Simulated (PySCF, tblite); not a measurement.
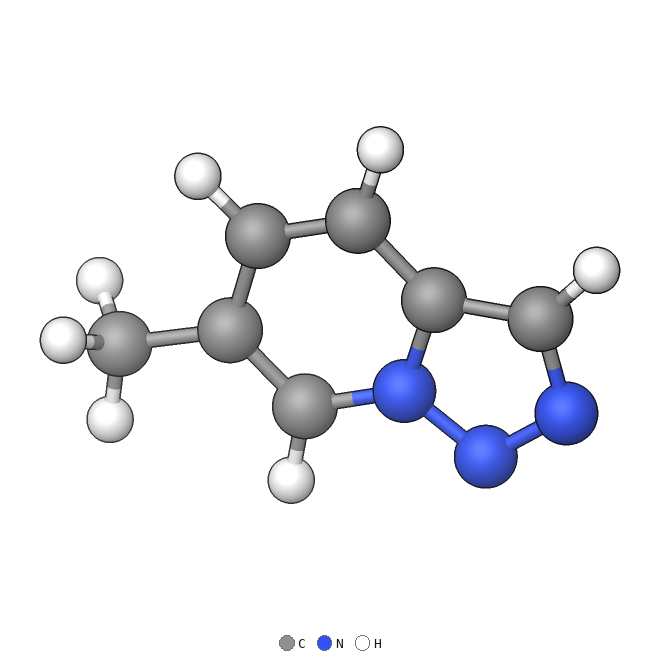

Rendered structure (ball-and-stick style).

The geometry was computed by an optimisation with GFN2-xTB. A GFN2-xTB frequency run at this geometry shows a minimum.

Count the atoms of each element.

Answer. C₇H₇N₃, 17 atoms: 7 carbon, 7 hydrogen and 3 nitrogen.

Count the bonded pairs by element.

Answer. 7 C–H, 6 C–C, 3 C–N, 2 N–N.

Write the SMILES.

Answer. Cc1ccc2cnnn2c1

The parts below concern this one geometry. Atoms keep their numbers from picture to picture.

Geometry

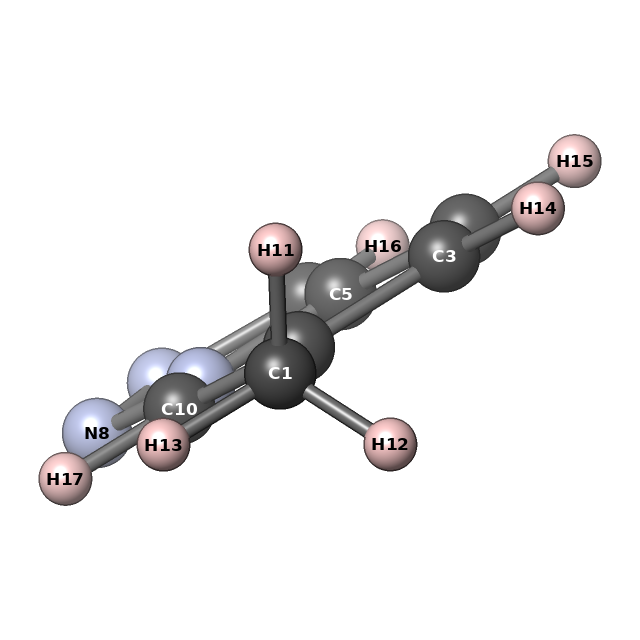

C2 lies behind C1. The molecule seen nearly along the C1–C2 bond, C1 in front. Distant atoms are faded towards the background colour. A GFN2-xTB frequency run at this geometry shows a minimum.

What is the torsion angle H11–C1–C2–C3? The sign is positive where the front bond must turn clockwise to cover the back bond.

Answer. 59°, synclinal (gauche).

Dipole moment

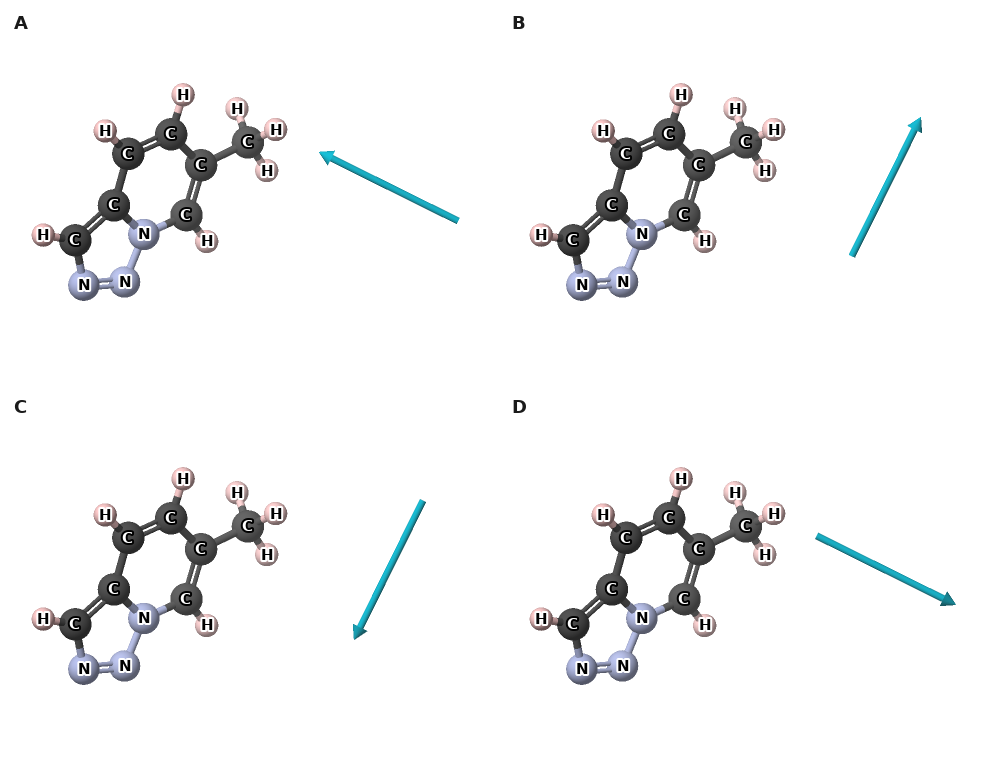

The same molecule four times, each with an arrow. A GFN2-xTB frequency run at this geometry shows a minimum. Level of theory: PBE0/pcSseg-1, gas phase (PySCF 2.14.0).

Which arrow points along the dipole moment, from the negative to the positive end?

Answer. B. The dipole moment is 5.30 D.

Quadrupole coupling

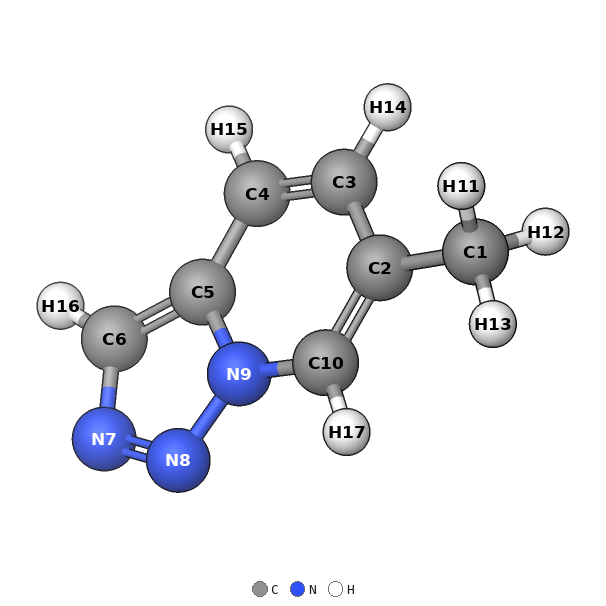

A GFN2-xTB frequency run at this geometry shows a minimum. Electric field gradients from the ground-state density, PBE0/pcSseg-1 (PySCF 2.14.0), non-relativistic apart from any core potentials.

Give the largest field-gradient component, the quadrupole coupling constant and the asymmetry for 14N at N7 (Q = 20.44 mb), 14N at N8 (Q = 20.44 mb), 14N at N9 (Q = 20.44 mb).

```
atom  V_zz (a.u.)  e²qQ/h (MHz)     η
  N7       −1.176         −5.65  0.05
  N8        0.961          4.62  0.95
  N9       −0.357         −1.72  0.60
```

NMR shielding

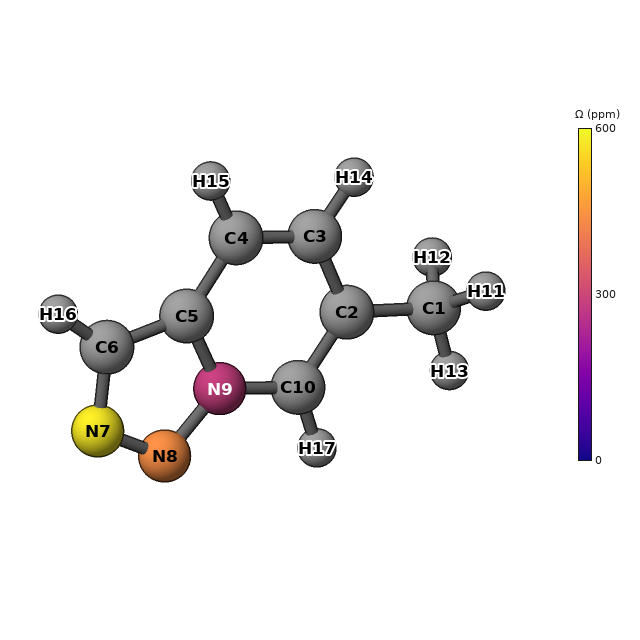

The N atoms are coloured by the span of their shielding tensor. A GFN2-xTB frequency run at this geometry shows a minimum. Method: GIAO PBE0/pcSseg-1 NMR shielding, non-relativistic, gas phase (PySCF 2.14.0). Principal shieldings σ11 ≤ σ22 ≤ σ33, span Ω = σ33 − σ11, skew κ = 3(σiso − σ22)/Ω.

Which N atom has the most anisotropic shielding?

Answer. N7, with a span of 576 ppm.

Give the shielding tensors of the N atoms.

```tsv
atom	σ11	σ22	σ33	σiso	Ω	κ
N7	−386.3	−182.7	189.8	−126.4	576.1	0.29
N8	−328.5	−92.0	109.0	−103.8	437.5	−0.08
N9	−147.6	−44.8	136.9	−18.5	284.4	0.28
```

Shieldings and span in ppm.

Cost: one of the runs behind this, the PBE0/pcSseg-1 NMR shielding run (17 atoms in its input), needed 2.2 min of wall time on one thread (processor not recorded).
